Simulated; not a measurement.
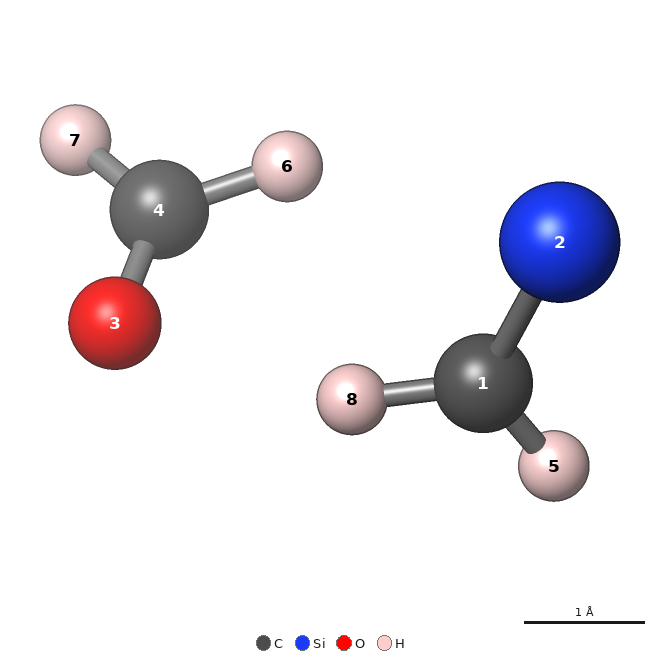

Orthographic view. Depth is shown by fading: the farther an atom, the more it takes the colour of the background. The computed structure is the end point of a PBE-D4/def2-SVP optimisation. No frequency run is at hand to confirm it as a minimum.

List the bonded neighbours of every atom.

C1: Si2, H5, H8
Si2: C1
O3: C4
C4: O3, H6, H7
H5: C1
H6: C4
H7: C4
H8: C1

Timing: the run behind this (8 atoms in its input) took 44 s of wall time on 2 threads of Intel Xeon 6975P-C. The host was shared, so the time is rough. The program was a development build.
